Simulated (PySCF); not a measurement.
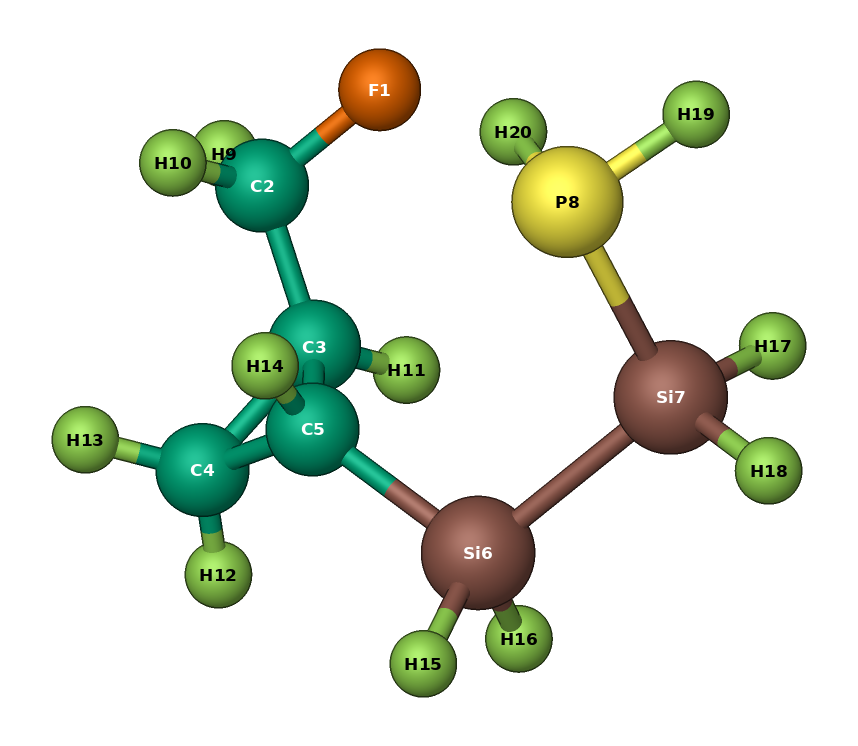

Every bond is drawn as one stick. The computed structure is the end point of a GFN2-xTB optimisation. No frequency run is at hand to confirm it as a minimum. Method: PBE0/pcSseg-1 (PySCF 2.14.0).

List the Mayer bond orders of F1–C2, C2–C3, C3–C4, C3–C5, C4–C5, C5–Si6, Si6–Si7, Si7–P8 (bonds between heavy atoms, one of each equivalent set).

| bond | Mayer order | length (Å) |
| --- | --- | --- |
| F1–C2 | 0.88 | 1.381 |
| C2–C3 | 1.04 | 1.503 |
| C3–C4 | 0.93 | 1.495 |
| C3–C5 | 0.90 | 1.506 |
| C4–C5 | 0.96 | 1.501 |
| C5–Si6 | 0.86 | 1.889 |
| Si6–Si7 | 0.89 | 2.324 |
| Si7–P8 | 1.00 | 2.243 |

The geometry is semi-empirical. Around P, Si such bond lengths and angles can be off by a tenth of an ångström or more and by several degrees, and values that hang on the shape move with them.

Timing: the PBE0/pcSseg-1 NMR shielding run behind this (20 atoms in its input) took 57 s of wall time on one thread of Intel Xeon Platinum 8375C, with a peak memory of 1 GiB. The host was shared with other jobs.
